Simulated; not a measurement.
**AlH₃O₂F₂: molecular dynamics (part 1 of 3)**

AlH₃O₂F₂, computed with RHF/def2-SVP.

It belongs to a series of runs on one base structure; here: dynamics from the highest image of the converged band. Figures and captions count atoms from 1; the log counts them from 0 in places.

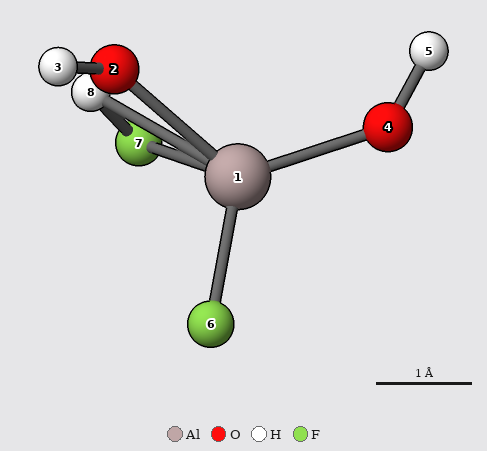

The structure as given in the input (ball-and-stick view, seen at a tilt; atoms are numbered from 1 in the order of the input). Sticks mark near contacts.

**Input file**
```yaml
crystal:
  periodic: [false, false, false]
  atoms:
    - { symbol: Al, position_ang: [-0.073688, 0.121468, -0.000444] }
    - { symbol: O, position_ang: [-0.117597, 0.00612, 1.78788] }
    - { symbol: H, position_ang: [-0.689347, -0.430984, 2.397032] }
    - { symbol: O, position_ang: [1.235279, -0.453706, -0.861945] }
    - { symbol: H, position_ang: [2.157923, -0.54064, -0.71526] }
    - { symbol: F, position_ang: [-1.569692, 0.045939, -0.685428] }
    - { symbol: F, position_ang: [0.186118, 1.867181, 0.677706] }
    - { symbol: H, position_ang: [0.029402, 1.291222, 1.55136] }
basis:
  gaussian: { orbitals: def2-SVP }
hamiltonian:
  xc: hf
md:
  timestep: 0.5
  n_steps: 200
  ensemble: nve
  temperature: 100.0
  initial_velocities: maxwell_boltzmann
  seed: 2161
```

Launched with:
```bash
dft run input.yaml --threads 1 --pin off --max-ram 2048MiB --backend cpu --events-out ev --progress --plain --runs-dir out
```

**The program's output**
```
Engine: dft, aarch64-unknown-linux-gnu
Functional definition: HF
  exchange = exact_x
  correlation = 0
883 factors; integrals over basis functions are off by at most 3.3e-4 eV
mean field evaluation 1: about -16107.7344 eV, gradient 5.2e1 eV
mean field evaluation 2: about -16107.7741 eV, gradient 5.2e1 eV
mean field evaluation 4: about -16112.3030 eV, gradient 2.3e0 eV
mean field evaluation 8: about -16112.3314 eV, gradient 1.3e-4 eV
mean field -16112.33136070 eV, -592.1172561753 hartree, gradient 2.9e-5 eV, S^2 0.000000; 0 other end points of the search recorded, 0 dependent functions left out
the calculation of the forces begins
reference -16112.33136070 eV, -592.1172561753 hartree; 25, 25 occupied and 64, 64 virtual orbitals, 883 factors
md step     0: t =     0.00 fs  T =   100.0 K  F+E_penalty+E_count = -16112.33136070 eV  E_kin = 0.077556 eV  conserved = -16112.25380470 eV  (34 SCF iters)
these checks for a lower state are left out or cut short: starts, cluster_reference, orbital_swaps, neighbouring_geometries, increment
883 factors; integrals over basis functions are off by at most 3.3e-4 eV
mean field evaluation 16: about -16112.3280 eV, gradient 5.3e-3 eV
mean field -16112.32797134 eV, -592.1171316186 hartree, gradient 6.1e-5 eV, S^2 0.000000; 0 other end points of the search recorded, 0 dependent functions left out
the calculation of the forces begins
reference -16112.32797134 eV, -592.1171316186 hartree; 25, 25 occupied and 64, 64 virtual orbitals, 883 factors
md step     1: t =     0.50 fs  T =    95.8 K  F+E_penalty+E_count = -16112.32797134 eV  E_kin = 0.074322 eV  conserved = -16112.25364894 eV  (33 SCF iters)
[... from here on the SCF iterations and repeated set-up lines of each step are left out, up to the last step ...]
md step     2: t =     1.00 fs  T =    85.8 K  F+E_penalty+E_count = -16112.31990734 eV  E_kin = 0.066557 eV  conserved = -16112.25335072 eV  (33 SCF iters)
md step     3: t =     1.50 fs  T =    75.6 K  F+E_penalty+E_count = -16112.31170611 eV  E_kin = 0.058622 eV  conserved = -16112.25308383 eV  (33 SCF iters)
md step     4: t =     2.00 fs  T =    70.3 K  F+E_penalty+E_count = -16112.30749590 eV  E_kin = 0.054516 eV  conserved = -16112.25298032 eV  (33 SCF iters)
md step     5: t =     2.50 fs  T =    72.0 K  F+E_penalty+E_count = -16112.30889013 eV  E_kin = 0.055803 eV  conserved = -16112.25308683 eV  (33 SCF iters)
md step     6: t =     3.00 fs  T =    78.5 K  F+E_penalty+E_count = -16112.31423309 eV  E_kin = 0.060879 eV  conserved = -16112.25335377 eV  (33 SCF iters)
md step     7: t =     3.50 fs  T =    84.8 K  F+E_penalty+E_count = -16112.31940353 eV  E_kin = 0.065757 eV  conserved = -16112.25364653 eV  (33 SCF iters)
md step     8: t =     4.00 fs  T =    85.3 K  F+E_penalty+E_count = -16112.31996020 eV  E_kin = 0.066170 eV  conserved = -16112.25379030 eV  (33 SCF iters)
md step     9: t =     4.50 fs  T =    77.6 K  F+E_penalty+E_count = -16112.31384420 eV  E_kin = 0.060179 eV  conserved = -16112.25366521 eV  (33 SCF iters)
md step    10: t =     5.00 fs  T =    64.2 K  F+E_penalty+E_count = -16112.30313419 eV  E_kin = 0.049817 eV  conserved = -16112.25331679 eV  (33 SCF iters)
md step    11: t =     5.50 fs  T =    51.9 K  F+E_penalty+E_count = -16112.29322613 eV  E_kin = 0.040248 eV  conserved = -16112.25297798 eV  (33 SCF iters)
md step    12: t =     6.00 fs  T =    46.9 K  F+E_penalty+E_count = -16112.28927149 eV  E_kin = 0.036363 eV  conserved = -16112.25290848 eV  (33 SCF iters)
md step    13: t =     6.50 fs  T =    50.5 K  F+E_penalty+E_count = -16112.29232325 eV  E_kin = 0.039162 eV  conserved = -16112.25316149 eV  (33 SCF iters)
md step    14: t =     7.00 fs  T =    58.0 K  F+E_penalty+E_count = -16112.29855376 eV  E_kin = 0.045021 eV  conserved = -16112.25353250 eV  (33 SCF iters)
md step    15: t =     7.50 fs  T =    62.6 K  F+E_penalty+E_count = -16112.30227135 eV  E_kin = 0.048520 eV  conserved = -16112.25375173 eV  (33 SCF iters)
md step    16: t =     8.00 fs  T =    59.7 K  F+E_penalty+E_count = -16112.29998699 eV  E_kin = 0.046290 eV  conserved = -16112.25369674 eV  (33 SCF iters)
md step    17: t =     8.50 fs  T =    50.2 K  F+E_penalty+E_count = -16112.29237861 eV  E_kin = 0.038943 eV  conserved = -16112.25343581 eV  (33 SCF iters)
md step    18: t =     9.00 fs  T =    39.0 K  F+E_penalty+E_count = -16112.28336082 eV  E_kin = 0.030225 eV  conserved = -16112.25313588 eV  (33 SCF iters)
md step    19: t =     9.50 fs  T =    31.7 K  F+E_penalty+E_count = -16112.27754218 eV  E_kin = 0.024587 eV  conserved = -16112.25295476 eV  (33 SCF iters)
md step    20: t =    10.00 fs  T =    31.9 K  F+E_penalty+E_count = -16112.27773354 eV  E_kin = 0.024755 eV  conserved = -16112.25297817 eV  (54 SCF iters)
md step    21: t =    10.50 fs  T =    39.2 K  F+E_penalty+E_count = -16112.28356920 eV  E_kin = 0.030373 eV  conserved = -16112.25319666 eV  (33 SCF iters)
md step    22: t =    11.00 fs  T =    49.2 K  F+E_penalty+E_count = -16112.29166321 eV  E_kin = 0.038157 eV  conserved = -16112.25350645 eV  (33 SCF iters)
md step    23: t =    11.50 fs  T =    56.1 K  F+E_penalty+E_count = -16112.29727816 eV  E_kin = 0.043540 eV  conserved = -16112.25373803 eV  (32 SCF iters)
md step    24: t =    12.00 fs  T =    55.8 K  F+E_penalty+E_count = -16112.29698230 eV  E_kin = 0.043250 eV  conserved = -16112.25373237 eV  (33 SCF iters)
md step    25: t =    12.50 fs  T =    48.5 K  F+E_penalty+E_count = -16112.29103928 eV  E_kin = 0.037581 eV  conserved = -16112.25345819 eV  (32 SCF iters)
md step    26: t =    13.00 fs  T =    39.5 K  F+E_penalty+E_count = -16112.28375745 eV  E_kin = 0.030671 eV  conserved = -16112.25308617 eV  (33 SCF iters)
md step    27: t =    13.50 fs  T =    36.0 K  F+E_penalty+E_count = -16112.28082015 eV  E_kin = 0.027923 eV  conserved = -16112.25289737 eV  (33 SCF iters)
md step    28: t =    14.00 fs  T =    41.3 K  F+E_penalty+E_count = -16112.28508110 eV  E_kin = 0.032035 eV  conserved = -16112.25304565 eV  (33 SCF iters)
md step    29: t =    14.50 fs  T =    52.7 K  F+E_penalty+E_count = -16112.29429712 eV  E_kin = 0.040886 eV  conserved = -16112.25341147 eV  (32 SCF iters)
md step    30: t =    15.00 fs  T =    63.4 K  F+E_penalty+E_count = -16112.30288481 eV  E_kin = 0.049166 eV  conserved = -16112.25371898 eV  (33 SCF iters)
md step    31: t =    15.50 fs  T =    67.4 K  F+E_penalty+E_count = -16112.30603638 eV  E_kin = 0.052262 eV  conserved = -16112.25377424 eV  (33 SCF iters)
md step    32: t =    16.00 fs  T =    63.4 K  F+E_penalty+E_count = -16112.30272986 eV  E_kin = 0.049151 eV  conserved = -16112.25357898 eV  (33 SCF iters)
md step    33: t =    16.50 fs  T =    54.9 K  F+E_penalty+E_count = -16112.29583107 eV  E_kin = 0.042556 eV  conserved = -16112.25327549 eV  (33 SCF iters)
md step    34: t =    17.00 fs  T =    47.6 K  F+E_penalty+E_count = -16112.28997126 eV  E_kin = 0.036937 eV  conserved = -16112.25303449 eV  (33 SCF iters)
md step    35: t =    17.50 fs  T =    46.3 K  F+E_penalty+E_count = -16112.28888039 eV  E_kin = 0.035906 eV  conserved = -16112.25297402 eV  (33 SCF iters)
md step    36: t =    18.00 fs  T =    52.1 K  F+E_penalty+E_count = -16112.29349770 eV  E_kin = 0.040375 eV  conserved = -16112.25312303 eV  (33 SCF iters)
md step    37: t =    18.50 fs  T =    62.0 K  F+E_penalty+E_count = -16112.30150817 eV  E_kin = 0.048096 eV  conserved = -16112.25341251 eV  (33 SCF iters)
md step    38: t =    19.00 fs  T =    70.6 K  F+E_penalty+E_count = -16112.30846034 eV  E_kin = 0.054769 eV  conserved = -16112.25369114 eV  (33 SCF iters)
md step    39: t =    19.50 fs  T =    72.7 K  F+E_penalty+E_count = -16112.31016563 eV  E_kin = 0.056384 eV  conserved = -16112.25378176 eV  (32 SCF iters)
md step    40: t =    20.00 fs  T =    66.8 K  F+E_penalty+E_count = -16112.30540158 eV  E_kin = 0.051809 eV  conserved = -16112.25359239 eV  (32 SCF iters)
md step    41: t =    20.50 fs  T =    56.7 K  F+E_penalty+E_count = -16112.29721051 eV  E_kin = 0.043989 eV  conserved = -16112.25322126 eV  (32 SCF iters)
md step    42: t =    21.00 fs  T =    49.5 K  F+E_penalty+E_count = -16112.29129667 eV  E_kin = 0.038363 eV  conserved = -16112.25293331 eV  (33 SCF iters)
md step    43: t =    21.50 fs  T =    50.4 K  F+E_penalty+E_count = -16112.29202470 eV  E_kin = 0.039070 eV  conserved = -16112.25295432 eV  (33 SCF iters)
md step    44: t =    22.00 fs  T =    59.1 K  F+E_penalty+E_count = -16112.29908281 eV  E_kin = 0.045821 eV  conserved = -16112.25326144 eV  (33 SCF iters)
md step    45: t =    22.50 fs  T =    69.9 K  F+E_penalty+E_count = -16112.30781132 eV  E_kin = 0.054202 eV  conserved = -16112.25360978 eV  (33 SCF iters)
md step    46: t =    23.00 fs  T =    76.2 K  F+E_penalty+E_count = -16112.31282834 eV  E_kin = 0.059071 eV  conserved = -16112.25375780 eV  (33 SCF iters)
md step    47: t =    23.50 fs  T =    74.9 K  F+E_penalty+E_count = -16112.31171281 eV  E_kin = 0.058074 eV  conserved = -16112.25363894 eV  (33 SCF iters)
md step    48: t =    24.00 fs  T =    68.1 K  F+E_penalty+E_count = -16112.30614010 eV  E_kin = 0.052784 eV  conserved = -16112.25335613 eV  (33 SCF iters)
md step    49: t =    24.50 fs  T =    61.0 K  F+E_penalty+E_count = -16112.30039734 eV  E_kin = 0.047319 eV  conserved = -16112.25307842 eV  (32 SCF iters)
md step    50: t =    25.00 fs  T =    59.1 K  F+E_penalty+E_count = -16112.29877355 eV  E_kin = 0.045827 eV  conserved = -16112.25294689 eV  (33 SCF iters)
md step    51: t =    25.50 fs  T =    64.8 K  F+E_penalty+E_count = -16112.30331700 eV  E_kin = 0.050292 eV  conserved = -16112.25302456 eV  (33 SCF iters)
md step    52: t =    26.00 fs  T =    76.8 K  F+E_penalty+E_count = -16112.31282297 eV  E_kin = 0.059545 eV  conserved = -16112.25327829 eV  (32 SCF iters)
md step    53: t =    26.50 fs  T =    90.0 K  F+E_penalty+E_count = -16112.32337584 eV  E_kin = 0.069792 eV  conserved = -16112.25358345 eV  (54 SCF iters)
md step    54: t =    27.00 fs  T =    98.7 K  F+E_penalty+E_count = -16112.33034177 eV  E_kin = 0.076579 eV  conserved = -16112.25376309 eV  (33 SCF iters)
md step    55: t =    27.50 fs  T =    99.8 K  F+E_penalty+E_count = -16112.33111245 eV  E_kin = 0.077432 eV  conserved = -16112.25368086 eV  (33 SCF iters)
md step    56: t =    28.00 fs  T =    95.1 K  F+E_penalty+E_count = -16112.32711264 eV  E_kin = 0.073753 eV  conserved = -16112.25336009 eV  (33 SCF iters)
md step    57: t =    28.50 fs  T =    90.6 K  F+E_penalty+E_count = -16112.32332322 eV  E_kin = 0.070304 eV  conserved = -16112.25301886 eV  (33 SCF iters)
md step    58: t =    29.00 fs  T =    92.9 K  F+E_penalty+E_count = -16112.32493965 eV  E_kin = 0.072018 eV  conserved = -16112.25292188 eV  (32 SCF iters)
md step    59: t =    29.50 fs  T =   103.5 K  F+E_penalty+E_count = -16112.33343792 eV  E_kin = 0.080293 eV  conserved = -16112.25314482 eV  (32 SCF iters)
md step    60: t =    30.00 fs  T =   118.6 K  F+E_penalty+E_count = -16112.34545224 eV  E_kin = 0.091946 eV  conserved = -16112.25350650 eV  (33 SCF iters)
md step    61: t =    30.50 fs  T =   131.1 K  F+E_penalty+E_count = -16112.35543782 eV  E_kin = 0.101693 eV  conserved = -16112.25374489 eV  (33 SCF iters)
md step    62: t =    31.00 fs  T =   136.5 K  F+E_penalty+E_count = -16112.35961659 eV  E_kin = 0.105890 eV  conserved = -16112.25372644 eV  (33 SCF iters)
md step    63: t =    31.50 fs  T =   134.9 K  F+E_penalty+E_count = -16112.35810691 eV  E_kin = 0.104608 eV  conserved = -16112.25349937 eV  (32 SCF iters)
md step    64: t =    32.00 fs  T =   130.3 K  F+E_penalty+E_count = -16112.35430089 eV  E_kin = 0.101086 eV  conserved = -16112.25321443 eV  (33 SCF iters)
md step    65: t =    32.50 fs  T =   128.4 K  F+E_penalty+E_count = -16112.35257475 eV  E_kin = 0.099550 eV  conserved = -16112.25302449 eV  (33 SCF iters)
md step    66: t =    33.00 fs  T =   132.6 K  F+E_penalty+E_count = -16112.35587785 eV  E_kin = 0.102856 eV  conserved = -16112.25302160 eV  (32 SCF iters)
md step    67: t =    33.50 fs  T =   143.2 K  F+E_penalty+E_count = -16112.36425460 eV  E_kin = 0.111045 eV  conserved = -16112.25320988 eV  (32 SCF iters)
md step    68: t =    34.00 fs  T =   156.4 K  F+E_penalty+E_count = -16112.37478476 eV  E_kin = 0.121284 eV  conserved = -16112.25350081 eV  (33 SCF iters)
md step    69: t =    34.50 fs  T =   166.7 K  F+E_penalty+E_count = -16112.38301093 eV  E_kin = 0.129276 eV  conserved = -16112.25373533 eV  (33 SCF iters)
md step    70: t =    35.00 fs  T =   169.8 K  F+E_penalty+E_count = -16112.38543488 eV  E_kin = 0.131681 eV  conserved = -16112.25375364 eV  (32 SCF iters)
md step    71: t =    35.50 fs  T =   165.6 K  F+E_penalty+E_count = -16112.38192800 eV  E_kin = 0.128419 eV  conserved = -16112.25350932 eV  (33 SCF iters)
md step    72: t =    36.00 fs  T =   158.8 K  F+E_penalty+E_count = -16112.37632422 eV  E_kin = 0.123174 eV  conserved = -16112.25314977 eV  (32 SCF iters)
md step    73: t =    36.50 fs  T =   156.2 K  F+E_penalty+E_count = -16112.37410743 eV  E_kin = 0.121165 eV  conserved = -16112.25294220 eV  (33 SCF iters)
md step    74: t =    37.00 fs  T =   161.6 K  F+E_penalty+E_count = -16112.37841134 eV  E_kin = 0.125360 eV  conserved = -16112.25305124 eV  (33 SCF iters)
md step    75: t =    37.50 fs  T =   173.0 K  F+E_penalty+E_count = -16112.38759203 eV  E_kin = 0.134207 eV  conserved = -16112.25338524 eV  (33 SCF iters)
md step    76: t =    38.00 fs  T =   184.2 K  F+E_penalty+E_count = -16112.39656776 eV  E_kin = 0.142879 eV  conserved = -16112.25368911 eV  (33 SCF iters)
md step    77: t =    38.50 fs  T =   189.3 K  F+E_penalty+E_count = -16112.40061846 eV  E_kin = 0.146852 eV  conserved = -16112.25376647 eV  (33 SCF iters)
md step    78: t =    39.00 fs  T =   186.7 K  F+E_penalty+E_count = -16112.39841863 eV  E_kin = 0.144819 eV  conserved = -16112.25359995 eV  (33 SCF iters)
md step    79: t =    39.50 fs  T =   179.4 K  F+E_penalty+E_count = -16112.39241941 eV  E_kin = 0.139107 eV  conserved = -16112.25331261 eV  (33 SCF iters)
md step    80: t =    40.00 fs  T =   172.7 K  F+E_penalty+E_count = -16112.38702247 eV  E_kin = 0.133956 eV  conserved = -16112.25306628 eV  (33 SCF iters)
md step    81: t =    40.50 fs  T =   171.6 K  F+E_penalty+E_count = -16112.38605630 eV  E_kin = 0.133074 eV  conserved = -16112.25298180 eV  (33 SCF iters)
md step    82: t =    41.00 fs  T =   177.6 K  F+E_penalty+E_count = -16112.39084461 eV  E_kin = 0.137745 eV  conserved = -16112.25309934 eV  (33 SCF iters)
md step    83: t =    41.50 fs  T =   188.5 K  F+E_penalty+E_count = -16112.39955853 eV  E_kin = 0.146192 eV  conserved = -16112.25336677 eV  (33 SCF iters)
md step    84: t =    42.00 fs  T =   199.1 K  F+E_penalty+E_count = -16112.40806601 eV  E_kin = 0.154417 eV  conserved = -16112.25364883 eV  (33 SCF iters)
md step    85: t =    42.50 fs  T =   204.1 K  F+E_penalty+E_count = -16112.41207616 eV  E_kin = 0.158300 eV  conserved = -16112.25377585 eV  (33 SCF iters)
md step    86: t =    43.00 fs  T =   201.3 K  F+E_penalty+E_count = -16112.40975556 eV  E_kin = 0.156116 eV  conserved = -16112.25363980 eV  (54 SCF iters)
md step    87: t =    43.50 fs  T =   193.4 K  F+E_penalty+E_count = -16112.40329386 eV  E_kin = 0.149993 eV  conserved = -16112.25330124 eV  (32 SCF iters)
md step    88: t =    44.00 fs  T =   186.8 K  F+E_penalty+E_count = -16112.39787798 eV  E_kin = 0.144884 eV  conserved = -16112.25299385 eV  (32 SCF iters)
md step    89: t =    44.50 fs  T =   187.2 K  F+E_penalty+E_count = -16112.39814541 eV  E_kin = 0.145190 eV  conserved = -16112.25295543 eV  (33 SCF iters)
md step    90: t =    45.00 fs  T =   195.3 K  F+E_penalty+E_count = -16112.40466268 eV  E_kin = 0.151448 eV  conserved = -16112.25321468 eV  (33 SCF iters)
```

The run behind this (8 atoms in its input) took 4.6 min of wall time on one thread of Arm Neoverse V1, with a peak memory of 0.15 GiB. The host was shared, and the program was a development build.
